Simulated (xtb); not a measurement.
**Geometry relaxation, with input and output: C2H4F2 (part 1 of 3)**

The run: geometry relaxation of C2H4F2. Method and program: GFN2-xTB (xtb 6.7.1 later snapshot).

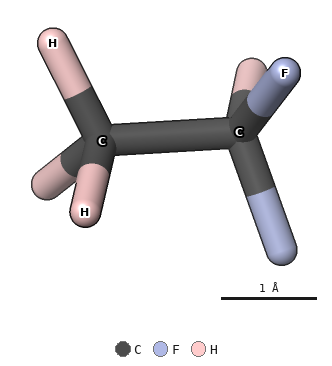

The input geometry (stick view, seen at a tilt).

The input (struc.tmol):
```
$coord
      0.014758761033      1.316005273189     -0.042235378885  c
     -0.061397201789     -1.486420775108     -0.010261212857  c
      1.795164229349     -2.250758300736      1.468808527627  f
      0.340925490144     -2.035121652654     -2.461424969109  f
      2.142836041758      2.043587625693     -0.554955871019  h
     -0.460488462049      2.100562868350      1.973270916595  h
     -1.507906961145      2.240648265969     -1.302890573884  h
     -1.984665965127     -2.115038170465      0.640541567203  h
$end
```

File detailed.inp:
```
$opt
   engine=lbfgs
$end
```

Run as:
```bash
xtb struc.tmol -o tight --input detailed.inp > struc.out
```

Output:
```
* xtb version 6.7.1
   ID    Z sym.   atoms
    1    6 c      1, 2
    2    9 f      3, 4
    3    1 h      5-8

           -------------------------------------------------
          |                Calculation Setup                |
           -------------------------------------------------

          program call               : xtb struc.tmol -o tight --input detailed.inp
          coordinate file            : struc.tmol
          omp threads                :                     1

           -------------------------------------------------
          |                 G F N 2 - x T B                 |
           -------------------------------------------------

      * Hamiltonian:
        H0-scaling (s, p, d)           1.850000    2.230000    2.230000
        zeta-weighting                 0.500000
      * Dispersion:
        s8                             2.700000
        a1                             0.520000
        a2                             5.000000
        s9                             5.000000
      * Repulsion:
        kExp                           1.500000    1.000000
        rExp                           1.000000
      * Coulomb:
        alpha                          2.000000
        third order                    shell-resolved
        anisotropic                    true
        a3                             3.000000
        a5                             4.000000
        cn-shift                       1.200000
        cn-exp                         4.000000
        max-rad                        5.000000

          ...................................................
          :                      SETUP                      :
          :.................................................:
          :  # basis functions                  20          :
          :  # atomic orbitals                  20          :
          :  # shells                           12          :
          :  # electrons                        26          :
          :  max. iterations                   250          :
          :  Hamiltonian                  GFN2-xTB          :
          :  restarted?                      false          :
          :  GBSA solvation                  false          :
          :  PC potential                    false          :
          :  electronic temp.          300.0000000     K    :
          :  accuracy                    1.0000000          :
          :  -> integral cutoff          0.2500000E+02      :
          :  -> integral neglect         0.1000000E-07      :
          :  -> SCF convergence          0.1000000E-05 Eh   :
          :  -> wf. convergence          0.1000000E-03 e    :
          :  Broyden damping             0.4000000          :
          :  net charge                          0          :
          :  unpaired electrons                  0          :
          ...................................................

 iter      E             dE          RMSdq      gap      omega  full diag
   1    -15.7944963 -0.157945E+02  0.431E+00   11.57       0.0  T
   2    -15.8404999 -0.460036E-01  0.246E+00   11.97       1.0  T
   3    -15.8417934 -0.129353E-02  0.124E+00   12.08       1.0  T
   4    -15.8421104 -0.317045E-03  0.131E-01   12.27       1.0  T
   5    -15.8421232 -0.128109E-04  0.712E-02   12.25       1.0  T
   6    -15.8421246 -0.136851E-05  0.120E-02   12.23       2.9  T
   7    -15.8421247 -0.731340E-07  0.252E-03   12.24      14.0  T
   8    -15.8421247 -0.191582E-08  0.854E-04   12.24      41.4  T
   9    -15.8421247 -0.209523E-09  0.103E-04   12.24     341.9  T

   *** convergence criteria satisfied after 9 iterations ***

         #    Occupation            Energy/Eh            Energy/eV
      -------------------------------------------------------------
         1        2.0000           -0.8522953             -23.1921
       ...           ...                  ...                  ...
         7        2.0000           -0.5590054             -15.2113
         8        2.0000           -0.5244437             -14.2708
         9        2.0000           -0.5150428             -14.0150
        10        2.0000           -0.5060540             -13.7704
        11        2.0000           -0.4887486             -13.2995
        12        2.0000           -0.4796176             -13.0511
        13        2.0000           -0.4622662             -12.5789 (HOMO)
        14                         -0.0125435              -0.3413 (LUMO)
        15                          0.0240376               0.6541
        16                          0.0531526               1.4464
        17                          0.0587286               1.5981
        18                          0.1322537               3.5988
       ...                                ...                  ...
        20                          0.2116936               5.7605
      -------------------------------------------------------------
                  HL-Gap            0.4497227 Eh           12.2376 eV
             Fermi-level           -0.2374049 Eh           -6.4601 eV

 SCC (total)                   0 d,  0 h,  0 min,  0.002 sec
 SCC setup                      ...        0 min,  0.000 sec (  2.247%)
 Dispersion                     ...        0 min,  0.000 sec (  1.021%)
 classical contributions        ...        0 min,  0.000 sec (  0.223%)
 integral evaluation            ...        0 min,  0.000 sec ( 12.857%)
 iterations                     ...        0 min,  0.001 sec ( 55.016%)
 molecular gradient             ...        0 min,  0.001 sec ( 24.356%)
 printout                       ...        0 min,  0.000 sec (  3.842%)

         :::::::::::::::::::::::::::::::::::::::::::::::::::::
         ::                     SUMMARY                     ::
         :::::::::::::::::::::::::::::::::::::::::::::::::::::
         :: total energy             -15.762976825008 Eh    ::
         :: gradient norm              0.133769376569 Eh/a0 ::
         :: HOMO-LUMO gap             12.237577869954 eV    ::
         ::.................................................::
         :: SCC energy               -15.842124334123 Eh    ::
         :: -> isotropic ES            0.026444659188 Eh    ::
         :: -> anisotropic ES          0.001603852268 Eh    ::
         :: -> anisotropic XC         -0.007291706055 Eh    ::
         :: -> dispersion             -0.002532803835 Eh    ::
         :: repulsion energy           0.079147509115 Eh    ::
         :: add. restraining           0.000000000000 Eh    ::
         :: total charge               0.000000000000 e     ::
         :::::::::::::::::::::::::::::::::::::::::::::::::::::

      -----------------------------------------------------------
     |                       L-ANC optimizer                     |
      -----------------------------------------------------------
          low memory version by Sebastian Ehlert

          ...................................................
          :                      SETUP                      :
          :.................................................:
          :   energy convergence        0.1000000E-05 Eh    :
          :   grad. convergence         0.8000000E-03 Eh/a0 :
          :   optimization log               true           :
          :   writing optlog all                1     steps :
          :   Hessian reset                    20     steps :
          :   maximium step len.        1.0000000     a0    :
          :   LBFGS images                     20           :
          ...................................................
 * calculating model hessian...
Using Lindh-Hessian (1995)
 Shifting diagonal of input Hessian by    1.0000000000000000E-002
 Lowest  eigenvalues of input Hessian
    0.000000    0.000000    0.000000    0.000000    0.000000    0.000000
    0.024460    0.042816    0.050694    0.055948    0.061992    0.069280
    0.107943    0.129264    0.174591    0.200427    0.234528    0.371531
 Highest eigenvalues
    0.638102    0.825694    0.891381    1.230585    1.476435    1.820946

........................................................................
.............................. CYCLE    1 ..............................
........................................................................

 iter      E             dE          RMSdq      gap      omega  full diag
   1    -15.8800035 -0.158800E+02  0.674E-01   13.79       0.0  T
   2    -15.8801637 -0.160209E-03  0.389E-01   13.80       1.0  T
   3    -15.8801799 -0.161299E-04  0.771E-02   13.79       1.0  T
   4    -15.8801810 -0.114777E-05  0.256E-02   13.79       1.4  T
   5    -15.8801811 -0.138882E-06  0.293E-03   13.79      12.1  T
   6    -15.8801811 -0.571827E-08  0.109E-03   13.79      32.5  T
   7    -15.8801811 -0.182569E-08  0.296E-04   13.79     119.4  T
   8    -15.8801811 -0.737366E-10  0.546E-05   13.79     647.1  T
     SCC iter.                  ...        0 min,  0.001 sec
     gradient                   ...        0 min,  0.001 sec
 * total energy  :   -15.7870147 Eh     change       -0.2403791E-01 Eh
   gradient norm :     0.0452764 Eh/a0  converged?    E=F G=F D=F
   step length   :     0.3399510 a0

........................................................................
.............................. CYCLE    2 ..............................
........................................................................

 iter      E             dE          RMSdq      gap      omega  full diag
   1    -15.8950390 -0.158950E+02  0.325E-01   13.61       0.0  T
   2    -15.8950872 -0.482659E-04  0.190E-01   13.61       1.0  T
   3    -15.8950934 -0.618661E-05  0.393E-02   13.61       1.0  T
   4    -15.8950937 -0.308772E-06  0.154E-02   13.61       2.3  T
   5    -15.8950938 -0.607650E-07  0.337E-03   13.61      10.5  T
   6    -15.8950938 -0.192474E-07  0.117E-03   13.61      30.1  T
   7    -15.8950938 -0.776843E-09  0.162E-04   13.61     217.8  T
   8    -15.8950938 -0.195275E-10  0.246E-05   13.61    1437.0  T
     SCC iter.                  ...        0 min,  0.001 sec
     gradient                   ...        0 min,  0.001 sec
 * total energy  :   -15.7890134 Eh     change       -0.1998627E-02 Eh
   gradient norm :     0.0193092 Eh/a0  converged?    E=F G=F D=F
   step length   :     0.1942905 a0

........................................................................
.............................. CYCLE    3 ..............................
........................................................................

 iter      E             dE          RMSdq      gap      omega  full diag
   1    -15.8902382 -0.158902E+02  0.142E-01   13.59       0.0  T
   2    -15.8902448 -0.657508E-05  0.814E-02   13.59       1.0  T
   3    -15.8902453 -0.511212E-06  0.164E-02   13.59       2.2  T
   4    -15.8902455 -0.144705E-06  0.463E-03   13.59       7.6  T
   5    -15.8902455 -0.744147E-08  0.184E-03   13.59      19.2  T
   6    -15.8902455 -0.220393E-08  0.409E-04   13.59      86.5  T
   7    -15.8902455 -0.928786E-10  0.630E-05   13.59     561.1  T
     SCC iter.                  ...        0 min,  0.001 sec
     gradient                   ...        0 min,  0.001 sec
 * total energy  :   -15.7894525 Eh     change       -0.4391558E-03 Eh
   gradient norm :     0.0054059 Eh/a0  converged?    E=F G=F D=F
   step length   :     0.0695421 a0

........................................................................
.............................. CYCLE    4 ..............................
........................................................................

 iter      E             dE          RMSdq      gap      omega  full diag
   1    -15.8902131 -0.158902E+02  0.391E-02   13.58       0.0  T
   2    -15.8902133 -0.189966E-06  0.228E-02   13.58       1.5  T
   3    -15.8902133 -0.364755E-07  0.220E-03   13.58      16.1  T
   4    -15.8902133 -0.468127E-08  0.597E-04   13.58      59.2  T
   5    -15.8902133 -0.329015E-09  0.171E-04   13.58     207.3  T
     SCC iter.                  ...        0 min,  0.000 sec
     gradient                   ...        0 min,  0.001 sec
 * total energy  :   -15.7894846 Eh     change       -0.3211141E-04 Eh
   gradient norm :     0.0036482 Eh/a0  converged?    E=F G=F D=F
   step length   :     0.0225697 a0

........................................................................
.............................. CYCLE    5 ..............................
........................................................................

 iter      E             dE          RMSdq      gap      omega  full diag
   1    -15.8904096 -0.158904E+02  0.151E-02   13.57       0.0  T
   2    -15.8904099 -0.302675E-06  0.907E-03   13.57       3.9  T
   3    -15.8904100 -0.442636E-07  0.329E-03   13.57      10.7  T
   4    -15.8904100 -0.190585E-08  0.418E-04   13.57      84.5  T
   5    -15.8904100 -0.114065E-09  0.123E-04   13.57     287.3  T
     SCC iter.                  ...        0 min,  0.001 sec
     gradient                   ...        0 min,  0.001 sec
 * total energy  :   -15.7894998 Eh     change       -0.1518954E-04 Eh
   gradient norm :     0.0019001 Eh/a0  converged?    E=F G=F D=F
   step length   :     0.0174096 a0

........................................................................
.............................. CYCLE    6 ..............................
........................................................................

 iter      E             dE          RMSdq      gap      omega  full diag
   1    -15.8904064 -0.158904E+02  0.176E-02   13.57       0.0  T
   2    -15.8904069 -0.493672E-06  0.108E-02   13.57       3.3  T
   3    -15.8904070 -0.788627E-07  0.440E-03   13.57       8.0  T
   4    -15.8904070 -0.323925E-08  0.255E-04   13.57     138.6  T
   5    -15.8904070 -0.265956E-10  0.137E-04   13.57     258.6  T
     SCC iter.                  ...        0 min,  0.000 sec
     gradient                   ...        0 min,  0.001 sec
 * total energy  :   -15.7895079 Eh     change       -0.8066210E-05 Eh
   gradient norm :     0.0011294 Eh/a0  converged?    E=F G=F D=F
   step length   :     0.0297229 a0

........................................................................
.............................. CYCLE    7 ..............................
........................................................................

 iter      E             dE          RMSdq      gap      omega  full diag
   1    -15.8904081 -0.158904E+02  0.938E-03   13.58       0.0  T
   2    -15.8904081 -0.130476E-07  0.571E-03   13.58       6.2  T
   3    -15.8904081 -0.328504E-08  0.656E-04   13.58      53.9  T
   4    -15.8904081 -0.679780E-09  0.284E-04   13.58     124.6  T
     SCC iter.                  ...        0 min,  0.000 sec
     gradient                   ...        0 min,  0.001 sec
 * total energy  :   -15.7895115 Eh     change       -0.3655545E-05 Eh
   gradient norm :     0.0006773 Eh/a0  converged?    E=F G=T D=F
   step length   :     0.0158124 a0

........................................................................
.............................. CYCLE    8 ..............................
........................................................................

 iter      E             dE          RMSdq      gap      omega  full diag
   1    -15.8904031 -0.158904E+02  0.149E-02   13.59       0.0  T
   2    -15.8904031 -0.125729E-07  0.910E-03   13.59       3.9  T
   3    -15.8904031 -0.711489E-08  0.510E-04   13.59      69.3  T
   4    -15.8904031 -0.791704E-10  0.206E-04   13.59     171.7  T
     SCC iter.                  ...        0 min,  0.000 sec
     gradient                   ...        0 min,  0.001 sec
 * total energy  :   -15.7895140 Eh     change       -0.2452819E-05 Eh
   gradient norm :     0.0006915 Eh/a0  converged?    E=F G=T D=F
   step length   :     0.0251867 a0

........................................................................
.............................. CYCLE    9 ..............................
........................................................................

 iter      E             dE          RMSdq      gap      omega  full diag
   1    -15.8903925 -0.158904E+02  0.132E-02   13.59       0.0  T
   2    -15.8903925 -0.805433E-08  0.802E-03   13.59       4.4  T
   3    -15.8903925 -0.427927E-08  0.383E-04   13.59      92.4  T
   4    -15.8903925 -0.112319E-09  0.159E-04   13.59     223.0  T
     SCC iter.                  ...        0 min,  0.000 sec
     gradient                   ...        0 min,  0.001 sec
 * total energy  :   -15.7895154 Eh     change       -0.1454707E-05 Eh
   gradient norm :     0.0005980 Eh/a0  converged?    E=F G=T D=F
   step length   :     0.0209805 a0
```

Cost: the xtb run behind this (8 atoms in its input) took 0.04 s of wall time on one thread of Arm Neoverse V1. The host was shared with other jobs, which can slow a run.
